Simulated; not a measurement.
# YI3 bilayer (AB) in a perpendicular field

Aim: how the YI3 bilayer (AB) screens a field along its normal, and what the field does to its bands. A positive field points along +c.

Program: an electronic-structure code. Level of theory: plane-wave DFT, PBE-D3(BJ), built-in PAW, in the first sound run; inputs show where later runs differ. Results are calculated unless marked as measured.

## Step 1: Starting point

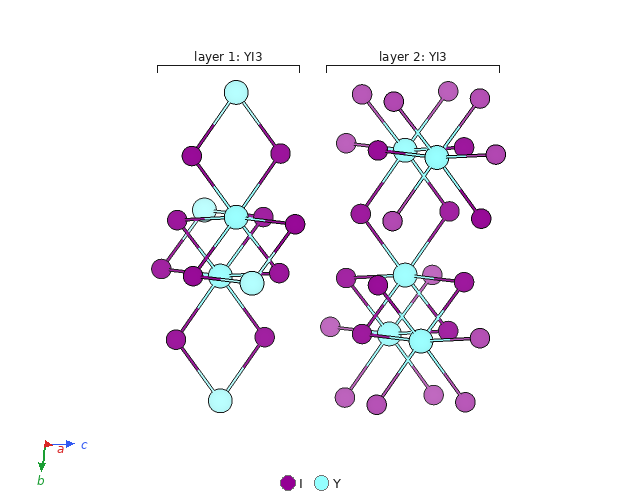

The starting structure, seen from the side, with the c axis across the page (iodine purple, yttrium light teal). Some periodic images of atoms are drawn too.

The cell holds 16 atoms: 12 I and 4 Y. Its edges and angles: a = 8.093 Å, b = 8.093 Å, c = 52.380 Å, α = 90.0°, β = 90.0°, γ = 120.0°. Regions: layer 1: YI3, 8 atoms (6 I and 2 Y); layer 2: YI3, 8 atoms (6 I and 2 Y). Vacuum lies along c.

As a file:

```xyz
16
Lattice="8.0925 0.0000 0.0000 -4.0463 7.0083 0.0000 0.0000 0.0000 52.3804" Properties=species:S:1:pos:R:3
I     5.1792    0.0000   20.8500
I    -2.5896    4.4853   20.8500
I     1.4567    2.5230   20.8500
Y     0.0000    4.6722   22.6951
Y     4.0463    2.3361   22.6951
I     2.9133    0.0000   24.5402
I    -1.4567    2.5230   24.5402
I     2.5896    4.4853   24.5402
I     1.1330    2.3361   27.8402
I     1.4567    6.8214   27.8402
I    -2.5896    4.8591   27.8402
Y     0.0000    0.0000   29.6853
Y     0.0000    4.6722   29.6853
I    -1.1329    2.3361   31.5304
I     2.5896    4.8591   31.5304
I    -1.4566    6.8214   31.5304
```

## Step 2: Relaxing the slab

The starting cell is a guess, so the in-plane lattice and the atoms are relaxed first, with the slab cut off from its images along the normal.

input.yaml reads:

```yaml
crystal:
  lattice:
    - [8.0925, 0.0, 0.0]
    - [-4.04625, 7.0083105801, 0.0]
    - [0.0, 0.0, 52.3803600013]
  atoms:
    - { symbol: I, position: [0.64, 0.0, 0.3980499561] }
    - { symbol: I, position: [0.0, 0.64, 0.3980499561] }
    - { symbol: I, position: [0.36, 0.36, 0.3980499561] }
    - { symbol: "Y", position: [0.3333333333, 0.6666666667, 0.4332747999] }
    - { symbol: "Y", position: [0.6666666667, 0.3333333333, 0.4332747999] }
    - { symbol: I, position: [0.36, 0.0, 0.4684996438] }
    - { symbol: I, position: [0.0, 0.36, 0.4684996438] }
    - { symbol: I, position: [0.64, 0.64, 0.4684996438] }
    - { symbol: I, position: [0.3066666667, 0.3333333333, 0.5315003562] }
    - { symbol: I, position: [0.6666666667, 0.9733333333, 0.5315003562] }
    - { symbol: I, position: [0.0266666667, 0.6933333333, 0.5315003562] }
    - { symbol: "Y", position: [0.0, 0.0, 0.5667252001] }
    - { symbol: "Y", position: [0.3333333333, 0.6666666667, 0.5667252001] }
    - { symbol: I, position: [0.0266666667, 0.3333333333, 0.6019500439] }
    - { symbol: I, position: [0.6666666667, 0.6933333333, 0.6019500439] }
    - { symbol: I, position: [0.3066666667, 0.9733333333, 0.6019500439] }
  periodic: [true, true, false]
kpoints:
  mp_grid: { grid: [6, 6, 1] }
hamiltonian:
  xc: pbe
  dispersion: d3bj
scf:
  occupations: { method: fermi_dirac, width: 0.05 }
  convergence: { dr2_threshold: 1.0e-09 }
relax:
  f_tol: 0.004
  max_steps: 90
  cell: {}
output:
  write_potential: true
  write_density: true
  volumetric_format: npy
```

Started as:

```console
> dft run input.yaml --threads 4 --pin off --max-ram 12288MiB --backend cpu --events-out ev --progress --plain --runs-dir out
```

Numbers of over 12 decimals in the logs are rounded to 6 here.

The log of the run:

```text
Warning: relax.cell: scf.convergence.dr2_threshold = 1e-9 eV is looser than the 3.74113855917e-10 eV advised for a relaxation that steers and ends on the stress (1e-10 eV for each atom of the cell: 16, times the square of relax.cell.stress_2d_tol = 0.05 N/m over 20.7 Å (the atoms' height at the walk's start and 5 Å past either face), 2.418e-2 GPa, over a crystal's default 0.05). What an SCF threshold leaves in a stress goes as its square root, and in the free energy as the threshold itself, and one threshold admits the most on a small cell: [figures from the program's tests cut] Set scf.convergence.dr2_threshold to 3.74113855917e-10 eV or tighter. [rest of the remark cut]
Engine: dft, x86_64-unknown-linux-gnu
Pseudopotentials: kind: paw
Pseudopotential: I, paw, valence charge 17, recommended cutoff 420 eV (normal), I.paw
Pseudopotential: Y, paw, valence charge 11, recommended cutoff 420 eV (normal), Y.paw
Functional definition: PBE
  parameter kappa = 0.804
  parameter beta = 0.066725
  exchange = pbe_x(kappa = kappa, mu = beta*pi^2/3)
  correlation = pbe_c(beta = beta)
Crystal: 16 atoms, lattice volume = 2970.739 Å³
Basis set: ecut = 420 eV, 58249 PW (Γ), exchange–correlation on 120×120×720 points (8 copies of the dense FFT grid, shifted against one another)
Bands: 149, of which v1, the nominal top of the filled ones, is band 124 counted from 1 (123 counted from 0)
Symmetry: 6 space group operations
Space group: P-3 (ITA 147), of the structure as read, at distance tolerance 1.4e-4 Å
k-points: 8 of 36
Non-local potential: I, projectors of the file, l = 0: 2, l = 1: 2, l = 2: 2, l = 3: 2
Non-local potential: Y, projectors of the file, l = 0: 3, l = 1: 2, l = 2: 2, l = 3: 1
PAW form: soft (Blöchl's): semilocal exchange-correlation on the pseudo side does not see the compensation charge
PAW one-centre angular grid: I, 590 points (default); XC on 64 Gauss nodes
PAW one-centre angular grid: Y, 590 points (default); XC on 64 Gauss nodes
Initial density: superposition of atomic densities (neutral atoms: chi_scale 0, normalization atom), corrected by the library's trained network
Initial wavefunctions: pseudopotential atomic-orbital guess
Functional: x = pbe(κ = 0.804, μ = 0.219515), c = pbe(β = 0.066725)
SCF iter   1: F=—  HF=-105574.967862 eV  |F-HF|=—  |Δ(HF+E_count)|=         —  Δρ=5.15e-4  dr2=1.95e-2  ethr=1.77e-3  ⟨swp⟩=10.2  Hψ=5875  notcnv=0  defer=5
preconditioner: auto → Resta (q_TF=auto, 1.804 Å⁻¹)  ε∞=1.8  [insulator: Δε(μ)=2.915 eV  Ē_g=7.617 eV  σ=0.050 eV  W_gap=1.00  n_scr=300 (ndim 8)  ℏωp=6.7 eV  f_vac=0.732  D(μ)=0.00/eV (n_scr^D=0)  ε∞_Penn≈1.8  vacuum switching on, ρ_ref=4.2e-3 e/Å³]
SCF iter   2: F=—  HF=-105574.956772 eV  |F-HF|=—  |Δ(HF+E_count)|=   1.11e-2  Δρ=2.64e-4  dr2=3.60e-3  ethr=7.87e-6  ⟨swp⟩=4.0  Hψ=2743  notcnv=0  defer=61
SCF iter   3: F=—  HF=-105574.957503 eV  |F-HF|=—  |Δ(HF+E_count)|=   7.31e-4  Δρ=1.49e-4  dr2=4.13e-4  ethr=1.45e-6  ⟨swp⟩=3.0  Hψ=1625  notcnv=0  defer=61
SCF iter   4: F=—  HF=-105574.959147 eV  |F-HF|=—  |Δ(HF+E_count)|=   1.64e-3  Δρ=5.06e-5  dr2=1.97e-4  ethr=1.67e-7  ⟨swp⟩=3.0  Hψ=2322  notcnv=0  defer=61
SCF iter   5: F=—  HF=-105574.959233 eV  |F-HF|=—  |Δ(HF+E_count)|=   8.56e-5  Δρ=2.09e-5  dr2=9.01e-6  ethr=7.94e-8  ⟨swp⟩=2.4  Hψ=1420  notcnv=0  defer=61
SCF iter   6: F=—  HF=-105574.959576 eV  |F-HF|=—  |Δ(HF+E_count)|=   3.44e-4  Δρ=8.19e-6  dr2=6.26e-6  ethr=3.63e-9  ⟨swp⟩=3.0  Hψ=2394  notcnv=0  defer=61
SCF iter   7: F=—  HF=-105574.959576 eV  |F-HF|=—  |Δ(HF+E_count)|=   4.30e-7  Δρ=5.01e-6  dr2=5.69e-7  ethr=2.53e-9  ⟨swp⟩=2.9  Hψ=1377  notcnv=0  defer=61
SCF iter   8: F=—  HF=-105574.959577 eV  |F-HF|=—  |Δ(HF+E_count)|=   8.41e-7  Δρ=6.72e-7  dr2=1.50e-8  ethr=2.29e-10  ⟨swp⟩=3.0  Hψ=2235  notcnv=0  defer=61
SCF iter   9: F=—  HF=-105574.959577 eV  |F-HF|=—  |Δ(HF+E_count)|=   2.42e-8  Δρ=2.91e-7  dr2=1.64e-9  ethr=6.03e-12  ⟨swp⟩=3.0  Hψ=2322  notcnv=0  defer=61
SCF iter  10: F=-105574.959577 eV  HF=-105574.959577 eV  |F-HF|=5.24e-10  |Δ(HF+E_count)|=   4.77e-9  Δρ=5.46e-8  dr2=2.22e-10  ethr=1.00e-12  ⟨swp⟩=9.8  Hψ=6734  notcnv=0
SCF 1 converged in 10 iterations: F = -105574.959577 eV  dr2 = 2.22e-10
  greatest PAW one-centre occupation: 0.999 electrons in one spin orbital (limit 2), on the I atom at site 9 (counted from 0), in its partial waves of l = 2
relax step   1: F+E_penalty+E_count = -105574.95957654 eV  Δ(F+E_penalty+E_count) = +0.000e0 eV  max|allowed force component| = 6.767e-1 eV/Å  Δτ_max = 0.0000 Å  P = -5.045 N/m  Ω = 2970.739 Å³  fix = [c, alpha, beta]  reactions: c -0.000 N/m  (10 SCF iters, accepted)
Crystal: 16 atoms, lattice volume = 2826.063 Å³
Basis set: ecut = 420 eV, 55261 PW (Γ), exchange–correlation on 120×120×720 points (8 copies of the dense FFT grid, shifted against one another)
Initial density: handed on by an earlier stage of this run
Initial wavefunctions: those handed on with the density
iter 1 solved again at ethr=4.80e-4 eV; its pass at ethr=3.10e-3 eV (dr2=1.19e0 eV) is discarded
SCF iter   1: F=—  HF=-105576.424847 eV  |F-HF|=—  |Δ(HF+E_count)|=         —  Δρ=3.65e-3  dr2=1.25e0  ethr=4.80e-4  ⟨swp⟩=6.9  Hψ=6437  notcnv=0  defer=1
preconditioner: auto → Resta (q_TF=auto, 1.819 Å⁻¹)  ε∞=1.7  [insulator: Δε(μ)=2.892 eV  Ē_g=7.973 eV  σ=0.050 eV  W_gap=1.00  n_scr=282 (ndim 8)  ℏωp=6.8 eV  f_vac=0.734  D(μ)=0.00/eV (n_scr^D=0)  ε∞_Penn≈1.7  vacuum switching on, ρ_ref=4.6e-3 e/Å³]
SCF iter   2: F=—  HF=-105576.187915 eV  |F-HF|=—  |Δ(HF+E_count)|=   2.37e-1  Δρ=1.46e-3  dr2=1.63e-1  ethr=4.80e-4  ⟨swp⟩=7.0  Hψ=3015  notcnv=0  defer=32
SCF iter   3: F=—  HF=-105576.148026 eV  |F-HF|=—  |Δ(HF+E_count)|=   3.99e-2  Δρ=7.11e-4  dr2=8.61e-3  ethr=6.59e-5  ⟨swp⟩=3.9  Hψ=2027  notcnv=0  defer=154
SCF iter   4: F=—  HF=-105576.148149 eV  |F-HF|=—  |Δ(HF+E_count)|=   1.23e-4  Δρ=1.08e-4  dr2=6.93e-4  ethr=3.47e-6  ⟨swp⟩=2.6  Hψ=1574  notcnv=0  defer=154
SCF iter   5: F=—  HF=-105576.148120 eV  |F-HF|=—  |Δ(HF+E_count)|=   2.93e-5  Δρ=4.28e-5  dr2=2.00e-4  ethr=2.79e-7  ⟨swp⟩=3.0  Hψ=1729  notcnv=0  defer=154
SCF iter   6: F=—  HF=-105576.148109 eV  |F-HF|=—  |Δ(HF+E_count)|=   1.06e-5  Δρ=2.00e-5  dr2=1.52e-5  ethr=8.07e-8  ⟨swp⟩=3.1  Hψ=1522  notcnv=0  defer=154
SCF iter   7: F=—  HF=-105576.148465 eV  |F-HF|=—  |Δ(HF+E_count)|=   3.55e-4  Δρ=5.51e-6  dr2=1.12e-6  ethr=6.13e-9  ⟨swp⟩=3.0  Hψ=1659  notcnv=0  defer=154
SCF iter   8: F=—  HF=-105576.148465 eV  |F-HF|=—  |Δ(HF+E_count)|=   6.98e-7  Δρ=1.57e-6  dr2=1.30e-7  ethr=4.50e-10  ⟨swp⟩=4.0  Hψ=2447  notcnv=0  defer=154
[...]
relax step   6: F+E_penalty+E_count = -105576.57313244 eV  Δ(F+E_penalty+E_count) = -3.002e-4 eV  max|allowed force component| = 1.511e-3 eV/Å  Δτ_max = 0.0075 Å  P = -0.005 N/m  Ω = 2520.894 Å³  energy of the carried Pulay correction = +8.070e-3 eV  fix = [c, alpha, beta]  reactions: c -0.000 N/m  (8 SCF iters, accepted)
Basis set: ecut = 420 eV, 49375 PW (Γ), exchange–correlation on 100×100×720 points (8 copies of the dense FFT grid, shifted against one another)
Initial wavefunctions: pseudopotential atomic-orbital guess (no wavefunctions were taken with the density)
iter 1 solved again at ethr=4.37e-7 eV; its pass at ethr=3.10e-3 eV (dr2=1.08e-3 eV) is discarded
SCF iter   1: F=—  HF=-105576.566141 eV  |F-HF|=—  |Δ(HF+E_count)|=         —  Δρ=4.78e-5  dr2=8.04e-6  ethr=4.37e-7  ⟨swp⟩=7.0  Hψ=10914  notcnv=0
preconditioner: auto → Resta (q_TF=auto, 1.854 Å⁻¹)  ε∞=1.8  [insulator: Δε(μ)=2.787 eV  Ē_g=8.325 eV  σ=0.050 eV  W_gap=1.00  n_scr=270 (ndim 8)  ℏωp=7.2 eV  f_vac=0.729  D(μ)=0.00/eV (n_scr^D=0)  ε∞_Penn≈1.8  vacuum switching on, ρ_ref=5.0e-3 e/Å³]
SCF iter   2: F=—  HF=-105576.565951 eV  |F-HF|=—  |Δ(HF+E_count)|=   1.89e-4  Δρ=2.29e-5  dr2=1.69e-6  ethr=3.24e-9  ⟨swp⟩=3.0  Hψ=2343  notcnv=0
SCF iter   3: F=—  HF=-105576.565956 eV  |F-HF|=—  |Δ(HF+E_count)|=   4.28e-6  Δρ=3.27e-6  dr2=5.20e-8  ethr=6.81e-10  ⟨swp⟩=3.2  Hψ=2866  notcnv=0
SCF iter   4: F=—  HF=-105576.565956 eV  |F-HF|=—  |Δ(HF+E_count)|=   1.19e-7  Δρ=4.88e-7  dr2=4.17e-8  ethr=2.10e-11  ⟨swp⟩=4.0  Hψ=2655  notcnv=0
SCF iter   5: F=—  HF=-105576.565956 eV  |F-HF|=—  |Δ(HF+E_count)|=   5.02e-9  Δρ=1.88e-7  dr2=1.01e-9  ethr=1.68e-11  ⟨swp⟩=2.1  Hψ=1509  notcnv=0
SCF iter   6: F=-105576.565956 eV  HF=-105576.565956 eV  |F-HF|=3.93e-10  |Δ(HF+E_count)|=  1.75e-10  Δρ=3.72e-8  dr2=8.32e-11  ethr=1.00e-12  ⟨swp⟩=20.8  Hψ=8999  notcnv=0
SCF 7 converged in 6 iterations: F = -105576.565956 eV  dr2 = 8.32e-11
  greatest PAW one-centre occupation: 0.999 electrons in one spin orbital (limit 2), on the I atom at site 8 (counted from 0), in its partial waves of l = 2
relax step   7: F+E_penalty+E_count = -105576.56595574 eV  Δ(F+E_penalty+E_count) = +7.177e-3 eV  max|allowed force component| = 1.510e-3 eV/Å  Δτ_max = 0.0000 Å  P = -0.013 N/m  Ω = 2520.894 Å³  fix = [c, alpha, beta]  reactions: c -0.000 N/m  stress off target by 1.33e-2 N/m on what of the cell is left free  SCF on the basis re-selected at this cell (its energy is not comparable with the rows above)  (6 SCF iters)
basis re-selected at this cell: Δ(F+E_penalty+E_count) = +7.177e-3 eV, ΔP = -0.008 N/m vs the last step (what re-selecting the basis moved, of the pressure what is left beyond the Pulay correction that the steps carried, after the strain that the cell walked since its last selection, with what the two solves' SCF thresholds leave and, on support functions, any second-order correction that the steps lacked; it is no measure of the basis error at this ecutwfc). The dense FFT grid was sized anew with the basis: this SCF ran on 50×50×360 points, the steps before it on 60×60×360, so part of this shift can come from that change (see relax.cell in the input reference). [rest of the remark cut]
WARN: The output density's exchange-correlation potential varies sharply where the density is thin. Do not read a vacuum level from v_tot or v_xc, or from such a field of the output density. On a cell that repeats whose density bears no net charge and no dipole along the vacuum's axis use v_es (v_loc + v_h of the components); under efield.dipole_correction with no amplitude use v_es + v_field, which holds any externa [...]
SCF converged after 6 iterations
Free energy (F): -105576.565956 eV
Harris-Foulkes:  -105576.565956 eV  (|F-HF|=3.93e-10)
Internal energy: -105576.565956 eV  (E = F + TS)
E sigma→0 (E₀):  -105576.565956 eV
Fermi energy:    -5.033649 eV
--- Per-component energies (eV) ---
  E_band       = -8038.254309
  E_kinetic    = 3480.038724
  E_local      = -1031269.276411  (includes V_loc(G=0)·N_el)
  E_nonlocal   = -888.009183
  E_hartree    = 514097.724068
  E_xc         = -2229.529919
  E_vxc        = -2338.274081  (∫ρ·V_xc dr)
  E_paw        = -69100.149568  (= ΣΔE_a)
  E_vpaw       = -5218.184922  (= ΣTr[D̂ρ^β])
  E_aug_tail   = -0.000014  (compensation charges beyond the density's cutoff)
  E_ewald      = 480336.676637
  E_disp       = -4.040290  (pairwise vdW)
  E_smearing   = -0.000000  (= −TS)
  E_closure    = -0.000000  (closes the sum)
  Σ components = -105576.565956   (vs F -105576.565956, Δ=0.00e0)
--- Forces (eV/Å), atoms counted from 1 ---
  atom   1  I      0.00094622    -0.00033844    -0.00041224
  atom   2  I     -0.00018001     0.00098867    -0.00041224
  atom   3  I     -0.00076621    -0.00065023    -0.00041224
  atom   4  Y      0.00000000    -0.00000000    -0.00143580
  atom   5  Y      0.00000000     0.00000000     0.00151029
  atom   6  I      0.00021656     0.00080658     0.00090964
  atom   7  I     -0.00080680    -0.00021574     0.00090964
  atom   8  I      0.00059024    -0.00059084     0.00090964
  atom   9  I     -0.00021656    -0.00080658    -0.00090964
  atom  10  I      0.00080680     0.00021574    -0.00090964
  atom  11  I     -0.00059024     0.00059084    -0.00090964
  atom  12  Y     -0.00000000    -0.00000000    -0.00151029
  atom  13  Y      0.00000000     0.00000000     0.00143580
  atom  14  I     -0.00094622     0.00033844     0.00041224
  atom  15  I      0.00018001    -0.00098867     0.00041224
  atom  16  I      0.00076621     0.00065023     0.00041224
  max |Σ_I F_I| component: 2.17e-19 eV/Å
--- 2D stress c σ (N/m, compression-positive) ---
       -0.013274       0.000000      -0.000000
       -0.000000      -0.013274       0.000000
       -0.000000       0.000000      -0.000000
  P = ½ c Tr σ = -0.0133 N/m
--- Band table (eV; the first three rows and the last of 8) ---
  k-point 0: bands = [... 120 lower, -6.4827, -6.4827, -6.4147, -6.4147, -3.1057, -3.0793, -3.0793, -3.0670, ... 21 higher]
  k-point 1: bands = [... 120 lower, -6.6490, -6.5481, -6.5431, -6.4697, -3.2225, -3.1942, -3.1807, -3.1198, ... 21 higher]
  k-point 2: bands = [... 120 lower, -6.7433, -6.6245, -6.5971, -6.5521, -3.4781, -3.4390, -3.3124, -3.2760, ... 21 higher]
  k-point 7: bands = [... 120 lower, -6.7175, -6.6787, -6.6787, -6.6600, -3.5618, -3.5388, -3.5388, -3.5094, ... 21 higher]
  ° read free of the cell's end (the report's vacuum.weakly_bound_levels)
--- Relaxed structure (6 steps of the walk, 6 accepted, 1 SCFs on fresh bases) ---
  F+E_penalty+E_count = -105576.56595574 eV   max|allowed force component| = 1.510e-3 eV/Å   (the final SCF, on the basis selected at the relaxed cell)
  cell:  # Å, volume = 2520.8939 Å³
    - [7.454658, -3.2122460995525507e-18, 0]
    - [-3.727329, 6.455923, 0]
    - [0, 0, 52.3803600013]
  atoms:
    - { symbol: I, position: [0.658546, -0.000338151, 0.400482] }
    - { symbol: I, position: [0.000338151, 0.658884, 0.400482] }
    - { symbol: I, position: [0.341116, 0.341454, 0.400482] }
    - { symbol: Y, position: [0.333333, 0.666667, 0.434177024019] }
    - { symbol: Y, position: [0.666667, 0.333333, 0.434037] }
    - { symbol: I, position: [0.340440, 0.000416172, 0.467589] }
    - { symbol: I, position: [-0.000416172, 0.340024, 0.467589] }
    - { symbol: I, position: [0.659976, 0.659560, 0.467589] }
    - { symbol: I, position: [0.326226, 0.332917, 0.532411] }
    - { symbol: I, position: [0.667083, 0.993309, 0.532411] }
    - { symbol: I, position: [0.00669088, 0.673774, 0.532411] }
    - { symbol: Y, position: [-1.823368187704334e-17, 2.4790886203351415e-17, 0.565963] }
    - { symbol: Y, position: [0.333333, 0.666667, 0.565823] }
    - { symbol: I, position: [0.00812073, 0.333671, 0.599518] }
    - { symbol: I, position: [0.666329, 0.674449, 0.599518] }
    - { symbol: I, position: [0.325551, 0.991879, 0.599518] }
```

The job ended after 7.2 min (4 threads of Intel Xeon Platinum 8259CL at 2.50GHz (Skylake/Cascade Lake), shared host; peak memory 9.2 GiB; 27 min of CPU time).

Step by step:

```csv
step,energy less that of the first step (eV),largest force component (eV/Å),volume (Å³)
1,0.0000,0.6767,2970.74
2,-1.1889,0.1451,2826.06
3,-1.4681,0.0938,2677.93
4,-1.6077,0.0413,2505.79
5,-1.6133,0.0121,2520.21
6,-1.6136,0.0015,2520.89
7*,-1.6064,0.0015,2520.89
```

Relaxation steps marked * repeat the geometry before them on a plane-wave basis chosen anew for their cell, so energy and pressure can jump there.

Forces are held to the 6 operations that the run works with; a distortion that breaks them can't arise in this run.

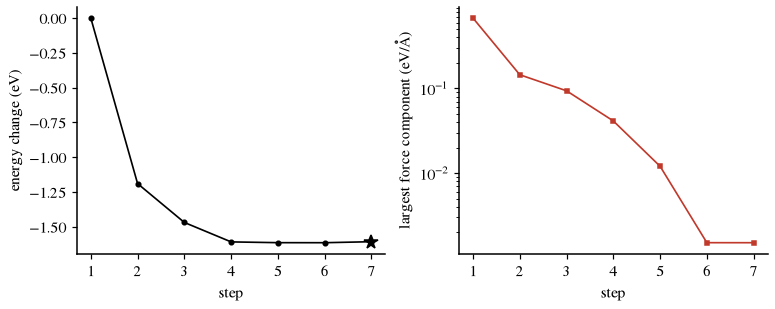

Energy and largest force along the relaxation. Stars mark steps on a basis chosen anew.

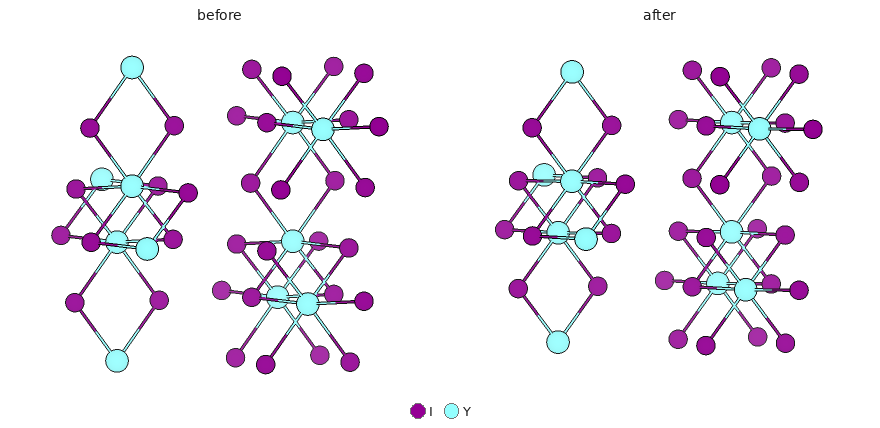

The structure before and after the relaxation, drawn at the same scale.

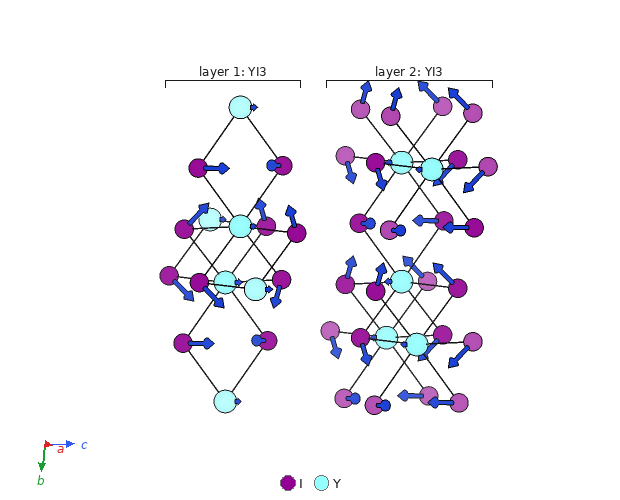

Displacements in the relaxation, exaggerated, measured against the changing cell; the longest in the cell stands for 0.19 Å. Some periodic images of atoms are drawn too.

```csv
cell as run,before,after,change
a (Å),8.093,7.455,-7.9 %
b (Å),8.093,7.455,-7.9 %
```

The atoms that moved most (Å, along periodic axes as changes of fractional coordinates times the final cell, across vacuum about the mean position):

```csv
atom,dx,dy,dz,length
I14,-0.140,0.002,-0.127,0.189
I1,0.140,-0.002,0.127,0.189
I3,-0.072,-0.120,0.127,0.189
I16,0.072,0.120,-0.127,0.189
I2,-0.068,0.122,0.127,0.189
I15,0.068,-0.122,-0.127,0.189
I10,-0.071,0.129,0.048,0.155
I7,0.071,-0.129,-0.048,0.155
```

The relaxed structure:

```cif
data_structure
_symmetry_space_group_name_H-M 'P 1'
_symmetry_Int_Tables_number 1
_cell_length_a 7.4547
_cell_length_b 7.4547
_cell_length_c 52.3804
_cell_angle_alpha 90.000
_cell_angle_beta 90.000
_cell_angle_gamma 120.000
_cell_volume 2520.89
loop_
_atom_site_label
_atom_site_type_symbol
_atom_site_fract_x
_atom_site_fract_y
_atom_site_fract_z
_atom_site_occupancy
I1 I 0.65855 0.99966 0.40048 1
I2 I 0.00034 0.65888 0.40048 1
I3 I 0.34112 0.34145 0.40048 1
Y4 Y 0.33333 0.66667 0.43418 1
Y5 Y 0.66667 0.33333 0.43404 1
I6 I 0.34044 0.00042 0.46759 1
I7 I 0.99958 0.34002 0.46759 1
I8 I 0.65998 0.65956 0.46759 1
I9 I 0.32623 0.33292 0.53241 1
I10 I 0.66708 0.99331 0.53241 1
I11 I 0.00669 0.67377 0.53241 1
Y12 Y 0.00000 0.00000 0.56596 1
Y13 Y 0.33333 0.66667 0.56582 1
I14 I 0.00812 0.33367 0.59952 1
I15 I 0.66633 0.67445 0.59952 1
I16 I 0.32555 0.99188 0.59952 1
```

Numbers from this step:

```yaml
gap_on_the_k_mesh: 2.787 eV
```

The lattice constant a goes from 8.093 to 7.455 Å.

[end of part 1 of 3]

[Logs are printed without paths, hosts, clocks, repeated set-up lines and the standing remarks that a program may print on its own settings, such as how far it seeks lower states.]

[Hosts, paths, dates, database ids (printed as entryN), source tags and the programs' standing remarks are cut or masked in the printed files.]

[Maps of the electrostatic potential energy from the program leave out the sawtooth potential of an applied field or a dipole correction, so their vacuum need not be flat; planar profiles and work functions include it.]
